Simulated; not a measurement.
# Electron bands of 2H-ZrCl₂ bilayer, 2H (AA') in an electric field

2H-ZrCl₂ bilayer, 2H (AA'), with a = 3.332 Å in the plane. Calculated with the LDA functional (a plane-wave cutoff of 420 eV and 18 × 18 × 1 k-points). The field stands at right angles to the layer. Each panel has its zero at its own valence-band top.

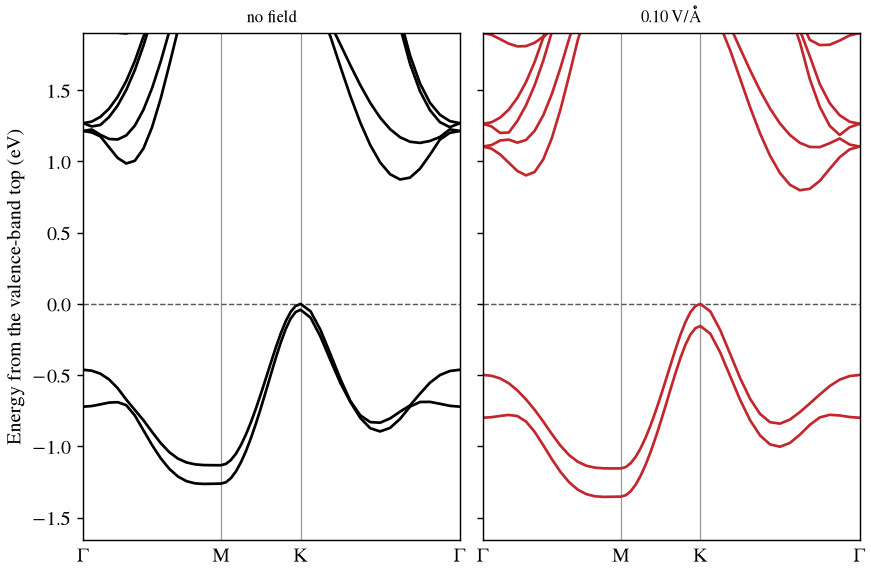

| field | gap on the path (eV) | smallest vertical gap (eV) | valence top | conduction bottom |
| --- | --- | --- | --- | --- |
| no field | 0.87 | 1.58 | K | between Γ and K (about 38 % of the way from Γ) |
| 0.10 V/Å | 0.80 | 1.50 | K | between Γ and K (about 38 % of the way from Γ) |

The gap on this path is largest with no field, 0.87 eV, and smallest with 0.10 V/Å, 0.80 eV. Gaps from LDA tend to fall short of measured ones, often by a third or more.

What the underlying runs cost (LDA, ZrCl2, 6 atoms, k-mesh 18×18×1, cutoff 420 eV), all on 4 threads of Arm Neoverse N1, shared host:

| run | wall time |
| --- | --- |
| SCF, bands and DOS | 47 s |
| SCF and bands | 38 s |
